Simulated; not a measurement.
BH₂OF₃: several calculations on one system

### Relaxation

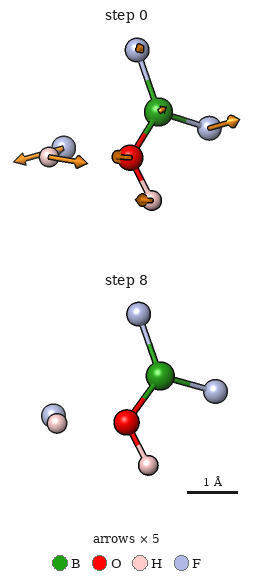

The structure of BH₂OF₃ before (top) and after (bottom) a relaxation, at one scale. The orange arrows give the displacements, 5 times their true length.

The picture is a ball-and-stick view, seen at a tilt.

The run was meant to prepare an end point of a later path (reaction) calculation, from a guessed geometry; whether the relaxed structure still is that end point isn't judged here.

Computed with RKS PBE0-D4/def2-SVP. Settings: no spin polarisation; force threshold 0.03 eV/Å; at most 50 steps.

**What changed between the two?**

An F atom moves most after the best rigid fit: 0.21 Å. Largest moves by element: F 0.21 Å, H 0.18 Å, O 0.15 Å, B 0.04 Å. Some distances before and after: B–O 1.379 → 1.359 Å, F–H 0.924 → 0.930 Å. The energy falls by 0.029 eV in 8 geometry steps. Largest force component: 0.92 eV/Å at the start, 0.014 eV/Å at the end. The run took 14 s on 1 thread of Intel(R) Xeon(R) 6975P-C (Granite Rapids), on a shared host, peak memory 0.17 GiB.

Limits of the set-up: the start holds two separate molecules, 2.2 Å apart at their closest, whose relative position is a soft coordinate.

### Relaxation

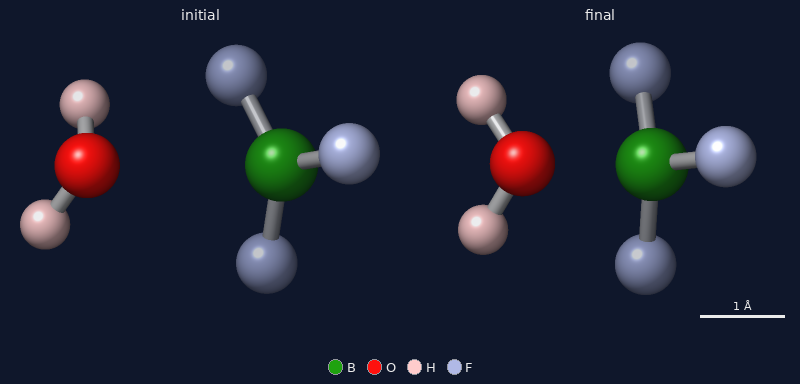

The structure of BH2OF3 before (left) and after (right) a relaxation, at one scale.

Style: ball-and-stick. Shown at a tilt.

The run was meant to prepare an end point of a later path (reaction) calculation, from a guessed geometry; whether the relaxed structure still is that end point isn't judged here.

Level of theory: RKS PBE0-D4/def2-SVP. Settings: no spin polarisation; force threshold 0.03 eV/Å; at most 50 steps.

### Summarise the run.

The energy falls by 33.9 kJ/mol in 6 geometry steps. The largest force component goes from 0.89 to 0.01 eV/Å. The largest move after the best rigid fit is that of the O atom, 0.47 Å. By element the largest moves are O 0.47 Å, H 0.47 Å, B 0.37 Å, F 0.30 Å. Some distances before and after: B–O 2.597 → 1.753 Å, B–F 1.314 → 1.353 Å, B–F 1.309 → 1.337 Å, H–O 0.983 → 0.968 Å. Bond angles that change, for instance: F–B–F 120.7° → 116.7°, F–B–F 119.1° → 115.9°, H–O–H 103.5° → 106.8°.

### Path

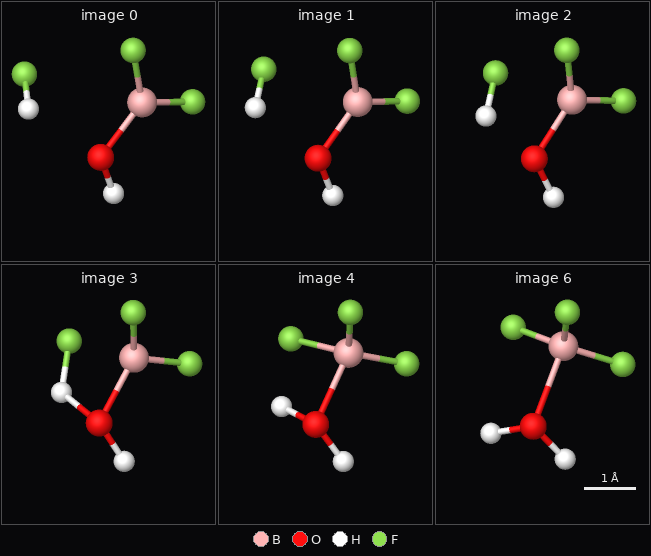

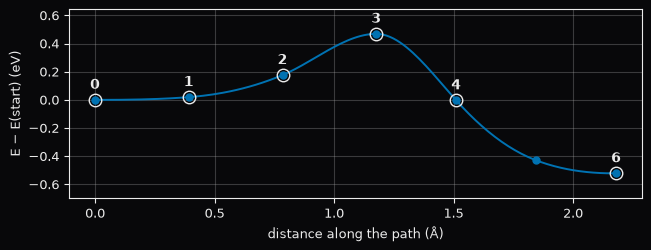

NEB run on BH$_{2}$OF$_{3}$. Images are numbered from 0 (start) to 6 (end). Style: ball-and-stick. Shown at a tilt.

Method: RKS PBE0-D4/def2-SVP. Set-up: 5 movable images; climbing image; force threshold 0.05 eV/Å; iteration limit 60; starting path through a guess of the saddle point.

> Read off the barrier and say what moves.

Breaking: F–H (0.93 → 2.30 Å). Forming: B–F (2.71 → 1.35 Å), H–O (1.89 → 0.97 Å). The highest point, image 3, lies 0.47 eV above the start and 0.99 eV above the end; the end is at −0.52 eV relative to the start. The band converged in 10 iterations, with a climbing image at the top. At the top, the vibrational analysis gives one imaginary mode (929i cm⁻¹), as a transition state must have.

The run took 76 s on 1 thread of Intel(R) Xeon(R) 6975P-C (Granite Rapids), on a shared host, peak memory 0.17 GiB.
